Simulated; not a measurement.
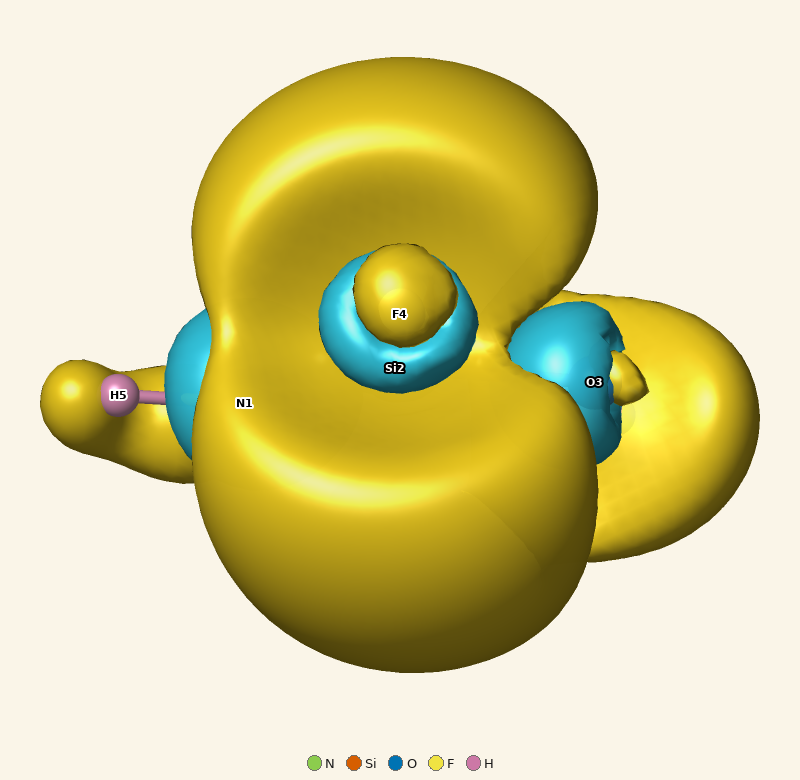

*FH₂NOSi (SMILES N=[Si](O)F). The LUMO at ±0.08 Å⁻³ᐟ² (yellow and cyan are the two phases), seen from one side.*

Level of theory: RKS PBE0-D4/def2-TZVP.

```xyz
6

N    -0.3423    1.1266   -0.6813
Si   -0.0728   -0.3187   -0.1222
O     0.6764   -0.5855    1.2792
F    -0.3985   -1.7615   -0.6675
H    -0.8074    1.3270   -1.5526
H     0.9447    0.2121    1.7444
```

**What is the character of this orbital?**

It lies mainly on Si2 (about 55 %), N1 (about 15 %), O3 (about 10 %), F4 (about 10 %) and H6 (about 10 %); it is symmetric in the molecular plane (an in-plane orbital: σ, lone-pair or in-plane π type). Its energy is −0.95 eV.

Run time: the PBE0-D4/def2-TZVP relaxation behind this (6 atoms in its input) took 20 s on 2 threads of Arm Neoverse V1, with a peak memory of 0.23 GiB. The host was shared with other jobs. The program was a development build.
